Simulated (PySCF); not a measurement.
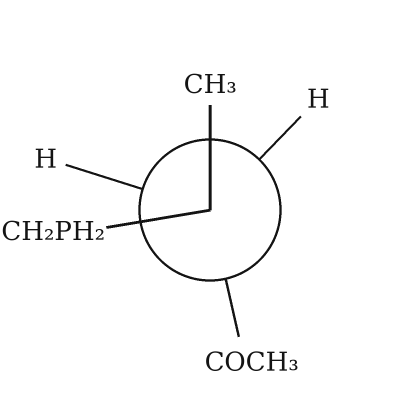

A Newman projection along the P–C bond, phosphorus in front; angles are drawn as computed, but eclipsed bonds slightly apart. Computed geometry: PBE0-D3(BJ)/def2-SVP optimisation. No frequency run is at hand to confirm it as a minimum.

Question: Which molecule is it?

Answer: C5H12OP2, CC(=O)CP(C)CP

Question: What is the torsion angle from the front CH3 to the back COCH3? The sign is positive where the front bond must turn clockwise to cover the back bond.

Answer: 167°, antiperiplanar (anti).

The PBE0-D3(BJ)/def2-SVP geometry optimisation behind this (20 atoms in its input) took 1.7 min of wall time on one thread of AMD EPYC 9R45, with a peak memory of 0.87 GiB. The host was shared with other jobs.
